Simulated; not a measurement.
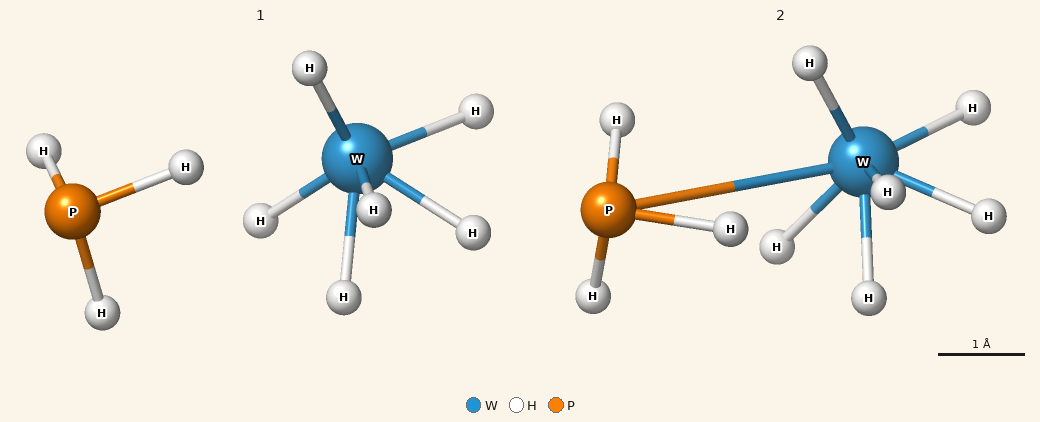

Two geometries of WPH₉, drawn at one scale. One is the start of a relaxation, the other its converged end. The picture is a ball-and-stick view, seen at a tilt.

Theory: RKS PBE0-D4/def2-SVP. Set-up: no spin polarisation; force threshold 0.03 eV/Å; at most 50 steps.

**Which geometry has the lower energy?**

Structure 2 is the relaxed one. The run was meant to prepare an end point of a later path (reaction) calculation, from a guessed geometry; whether the relaxed structure still is that end point isn't judged here. An H atom moves most after the best rigid fit: 0.78 Å. By element the largest moves are H 0.78 Å, P 0.20 Å, W 0.17 Å. Among the contacts that change: H–W 3.688 → 2.946 Å, P–W 3.634 → 3.277 Å, H–W 2.413 → 2.220 Å, H–P 1.433 → 1.458 Å. Bond angles that change, for instance: H–W–H 118.7° → 121.6°, H–W–H 114.2° → 111.5°, H–P–H 94.2° → 96.8°. The energy falls by 5.66 kJ/mol in 11 accepted moves (12 points after the start). Largest force component: 0.26 eV/Å at the start, 0.019 eV/Å at the end. The line search rejected the trial step at point 6 of the run, counted from 0. Cost: 26 s on 2 threads of AMD EPYC 7R43 64-Core Processor (Zen 3) (shared host), peak memory 0.21 GiB.
